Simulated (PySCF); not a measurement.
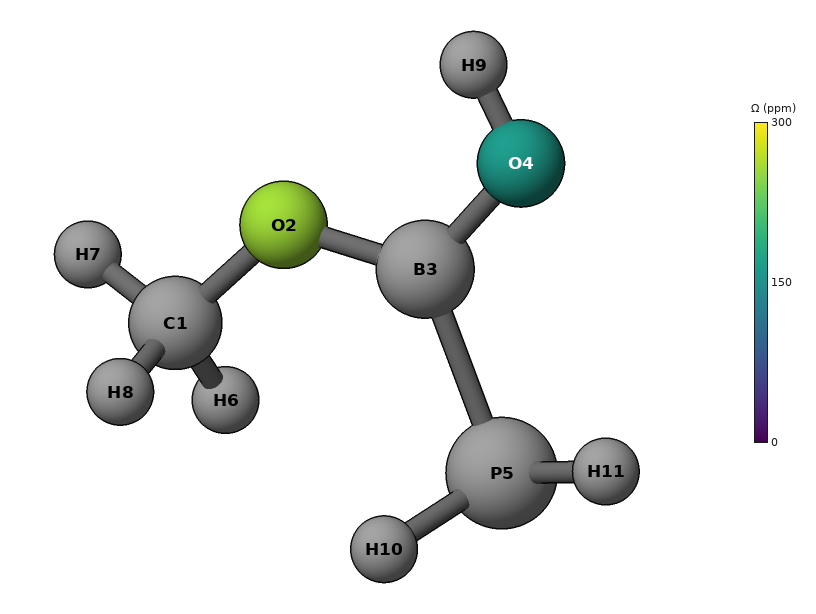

The O atoms are coloured by the span of their shielding tensor. Computed geometry: PBE0-D3(BJ)/def2-SVP optimisation. No frequency run is at hand to confirm it as a minimum. Level of theory: GIAO HF/pcSseg-2 NMR shielding, non-relativistic, gas phase (PySCF 2.14.0). Principal shieldings σ11 ≤ σ22 ≤ σ33, span Ω = σ33 − σ11, skew κ = 3(σiso − σ22)/Ω.

Which O atom has the most anisotropic shielding?

O2, with a span of 258 ppm.

Give the shielding tensors of the O atoms.

| atom | σ11 | σ22 | σ33 | σiso | Ω | κ |
| --- | --- | --- | --- | --- | --- | --- |
| O2 | 75.5 | 318.8 | 333.3 | 242.5 | 257.8 | −0.89 |
| O4 | 119.8 | 269.3 | 282.1 | 223.7 | 162.3 | −0.84 |

Shieldings and span in ppm.

Timing: the HF/pcSseg-2 NMR shielding run behind this (11 atoms in its input) took 17 s (wall time) on one thread of Arm Neoverse V1, with a peak memory of 1.1 GiB. The host was shared with other jobs, which can slow a run.
